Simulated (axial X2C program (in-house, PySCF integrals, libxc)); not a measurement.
# Relativistic diatomic calculation for PNa⁻

System: PNa⁻, single determinant with Ω = 1/2 (not the lowest found).
Method: PBE0, two-component X2C with atomic mean-field Coulomb and Gaunt terms, P dyall-av3z, Na dyall-av3z (cores contracted) (axial X2C program (in-house, PySCF integrals, libxc)).

**Input**
```
{"zs": [15, 11], "q": -1, "bas": ["dyall-av3z", "dyall-av3z"], "levels": ["PBE0", "HF", "r2SCAN0"], "cc": true, "r0": 2.62, "thr": -2.0, "nmax": 90, "npts": 10, "nst": 2, "ntry": 6}
```

The line is the task of a batch: nuclear charges, charge, bases, the levels to run, a first guess of the distance and further settings. This report covers PBE0 with spin-orbit coupling. The log is that of the reference distance 2.612 Å.

Hardware: 1 CPU thread, shared host.

Launched within a batch (the task file carries these settings):
```bash
python <driver script> task.json out
```

**Output**
```
two-component X2C + atomic mean field  PBE0
basis functions 138  fitting functions 706  grid points 4364
iter        total energy     max residual
   1       -504.354134714     1.89e-01
   2       -504.374930070     2.46e-03
   3       -504.374950492     3.82e-04
   4       -504.374956519     1.13e-04
   5       -504.374956955     1.67e-05
   6       -504.374956974     4.87e-06
   7       -504.374956981     1.97e-06
   8       -504.374956982     6.61e-07
converged
one-electron -772.34196341  Coulomb 272.27035341  exact exchange -9.21285811  xc functional -28.45594593  nuclear repulsion 33.42811631  atomic mean-field constant -0.06265926
```

**The points of the curve**

| R (Å) | E (hartree) | dipole (D; origin at the first atom, positive when the second is positive) | highest filled (eV) | lowest empty (eV) |
| --- | --- | --- | --- | --- |
| 2.377 | −504.364176 | −12.40 | 0.48 | 1.27 |
| 2.455 | −504.369270 | −12.23 | 0.47 | 1.30 |
| 2.534 | −504.372745 | −12.05 | 0.46 | 1.32 |
| 2.612 | −504.374957 | −11.86 | 0.45 | 1.34 |
| 2.703 | −504.376327 | −11.63 | 0.43 | 1.35 |
| 2.795 | −504.376697 | −11.39 | 0.41 | 1.36 |
| 2.912 | −504.376150 | −11.09 | 0.38 | 1.38 |
| 3.056 | −504.374451 | −10.71 | 0.34 | 1.39 |
| 3.121 | −504.373438 | −10.53 | 0.32 | 1.39 |

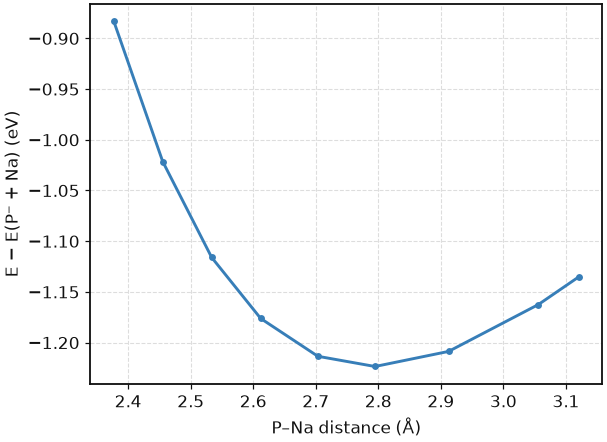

**Figure 1.** Energy at 9 bond lengths, for one set of occupations held fixed; the line joins the points. A polynomial of degree 6 through 9 points gives rₑ = 2.792 Å, ωₑ = 220.5 cm⁻¹, ωₑxₑ = 1.7 cm⁻¹ and Bₑ = 0.1639 cm⁻¹. The minimum lies 1.22 eV below P⁻ + Na, each computed as one determinant at the same level.

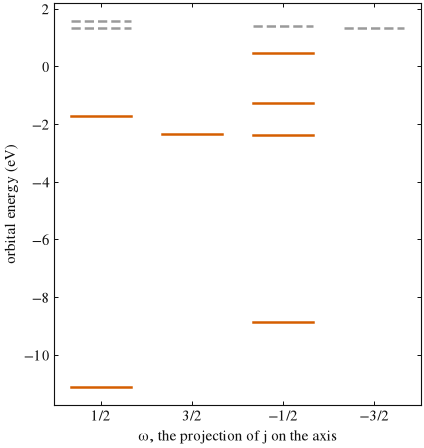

**Figure 2.** Orbital energies near the frontier at 2.61 Å, filled (solid) and empty (dashed). The highest filled spinor (−1/2; 59 % Na s, 30 % Na p) lies at 0.45 eV, the lowest empty one (1/2; 93 % Na p, 7 % P p) at 1.34 eV. A filled level above zero is held only by the finite basis .

**Key numbers**

| quantity | value |
| --- | --- |
| outcome | converged; a filled level lies above zero |
| bond length rₑ | 2.792 Å |
| ωₑ | 220.5 cm⁻¹ |
| energy at the minimum | −504.37670 hartree |
| depth below the fragments | 1.22 eV |
| wall time | 2.7 s |

**Remarks**

The highest filled level (PBE0, up to 0.48 eV) lies above zero. That is common for anions, where the functional's self-interaction leaves the outer electrons unbound; only the finite basis holds them, so such levels depend on it. Limits: 9 of the 10 points asked for were kept.
